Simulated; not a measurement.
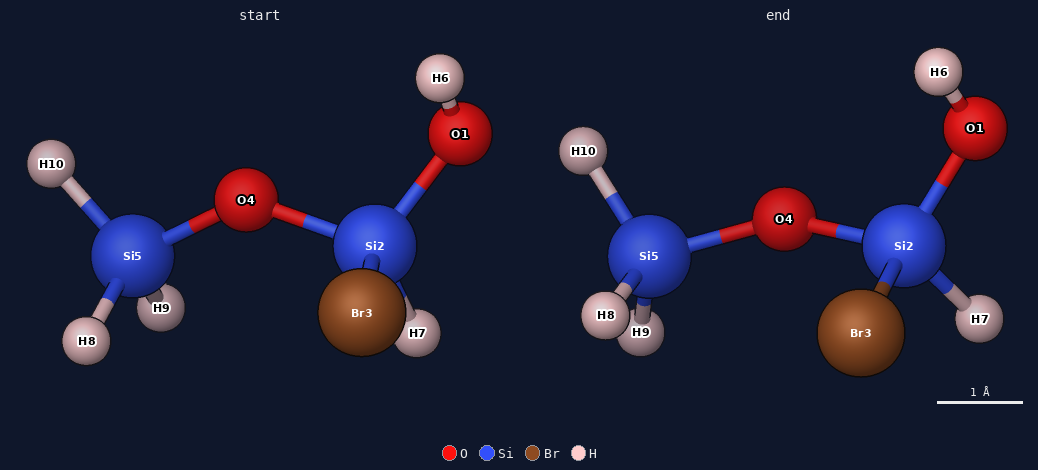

The structure of Si$_{2}$H$_{5}$O$_{2}$Br (coarse preliminary run) before (left) and after (right) a relaxation, at one scale.

The picture is a ball-and-stick view, seen at a tilt.

The start comes from a force field.

Level of theory: RKS PBE-D4/def2-SVP.

The input:
```yaml
crystal:
  periodic: [false, false, false]
  atoms:
    - {symbol: O, position_ang: [-0.792800, -0.197600, 2.440900]}
    - {symbol: Si, position_ang: [-0.653000, 0.535200, 0.937700]}
    - {symbol: Br, position_ang: [0.375000, 2.453100, 1.219400]}
    - {symbol: O, position_ang: [0.354700, -0.436900, -0.000600]}
    - {symbol: Si, position_ang: [0.606900, -0.676200, -1.619500]}
    - {symbol: H, position_ang: [-0.013500, -0.321800, 2.895700]}
    - {symbol: H, position_ang: [-1.942900, 0.767300, 0.316600]}
    - {symbol: H, position_ang: [1.174200, 0.604800, -2.187000]}
    - {symbol: H, position_ang: [-0.636900, -1.031900, -2.267400]}
    - {symbol: H, position_ang: [1.611400, -1.747200, -1.732800]}
basis:
  gaussian: {orbitals: def2-SVP}
hamiltonian: {xc: pbe, dispersion: d4}
relax: {f_tol: 0.03, max_steps: 200}
```

Q: What changed between the two?

A: The energy falls by 6.56 kcal/mol in 12 accepted moves (13 points after the start). The largest force component goes from 3.6 to 0.02 eV/Å. The line search rejected the trial step at point 3 of the run, counted from 0. The largest move after the best rigid fit is that of H9, 0.56 Å. Largest moves by element: H 0.56 Å, O 0.53 Å, Br 0.39 Å, Si 0.14 Å. Near-neighbour distances that change, for instance: O1–H6 0.911 → 0.974 Å, Si5–H9 1.447 → 1.503 Å, Si2–Br3 2.194 → 2.250 Å, Si2–H7 1.450 → 1.487 Å. Among the angles between lasting bonds that change: Si2–O4–Si5 135.9° → 146.5°, O1–Si2–H7 112.3° → 106.1°, O1–Si2–O4 107.3° → 111.0°. Among other motions, groups turn about Si2–O4 by about 60°, O4–Si5 by about 40°. The run took roughly 40 core-seconds on a shared host.
